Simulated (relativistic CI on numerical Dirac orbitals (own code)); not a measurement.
**Relativistic CI calculation for Re⁵⁺**

System: Re⁵⁺.
Method: Dirac-Coulomb-Breit CI, KLI orbitals optimised for each configuration, model QED (radiative potential, 1s self-energy scaled to tabulated hydrogen-like ionisation energies), multiplet model of photoemission in the sudden approximation in a parametric crystal field (relativistic CI on numerical Dirac orbitals, in-house).

Input:
```
atom Re  Z=75  charge=5  electrons=70
nucleus A=187  rms_radius_fm=5.3698
hamiltonian dirac-coulomb  breit=on  qed=on  c_scale=1
orbitals kli  potential=per-configuration
slater_scale 1
correlation none
mixing on
configurations
  [Xe] 4f14 5d2
  [Kr] 4d9 4f14 5s2 5p6 5d2
end
photoemission 4d T=300 lorentz=4.9 gauss=0.6
crystal_field D4h 10Dq=53900 Ds=2100 Dt=-30
```

The program writes its results to a structured record and prints no log; tables and figures of this report are taken from that record.

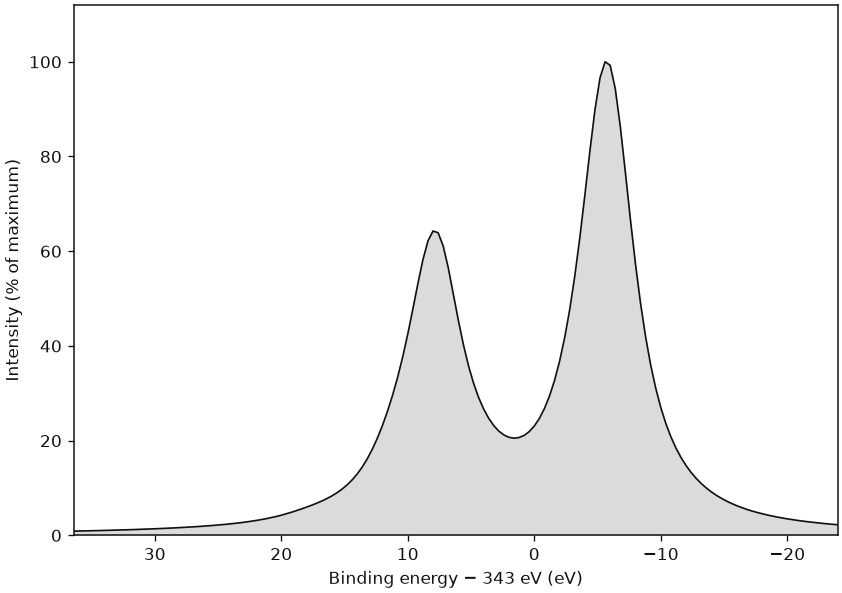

*4d photoemission of Re VI (Re⁵⁺), [Xe] 4f¹⁴ 5d², in a field of D4h symmetry with 10Dq = 53,900, Ds = 2,100, Dt = −30 cm⁻¹. Multiplet model: relativistic Dirac–Coulomb–Breit theory, one configuration a step, Slater integrals scaled by 1, 300 K, Voigt broadening (Lorentzian 4.9 eV, Gaussian 0.6 eV full widths), computed with a radial Dirac CI code.*

The main maxima lie at 337.3 eV (100) and 350.9 eV (64), heights in % of the largest; the centroid is at 342.9 eV. The ground state has S = 0.98.

Summary:

```
quantity                      value
 outcome                  converged
hardware  1 CPU thread, shared host
```

Notes:

Limits: free-ion energies without screening by ligands, so binding energies differ from solids by tens of eV.
